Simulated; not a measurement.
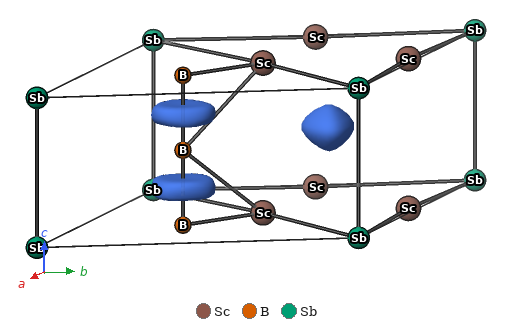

Sc3B2Sb. Isosurface of the electron localisation function at 0.8 (blue), seen slightly off an axis. Only the valence region is drawn (cores and ρ < 0.01 e/Å³ removed). Sticks mark near contacts.

Space group P-6m2; a structure generated by program, which may or may not match a known phase; spin-polarised.

Level of theory: DFT PBE, scalar-relativistic, plane waves, PAW.

Describe the localisation domains.

The ELF exceeds this value in two regions between bonded B–B atoms and one pocket between the atoms, centred on no nucleus (multi-centre or interstitial), counted in one cell of 6 atoms. Any copies at cell faces, edges or corners count once.

Values along some short contacts:
B–B (1.59 Å): the ELF peaks at about 0.85 between the atoms. Sc–B (2.14 Å): the ELF peaks at about 0.60 in the valence shell of B, 0.7 Å from its nucleus, and is about 0.25 at the midpoint.

What Bader charges does the calculation give?

Electrons move from Sc towards B and Sb. Bader charges: Sc +0.89, B −1.12 to −0.50 and Sb −1.05 e.

Cost: the run behind this (6 atoms in its input, 2 SCF iterations) took 7.2 min of wall time on one thread of Intel Xeon at 2.5 GHz (Skylake/Cascade Lake), with a peak memory of 0.87 GiB. The host was shared, and the program was a development build.
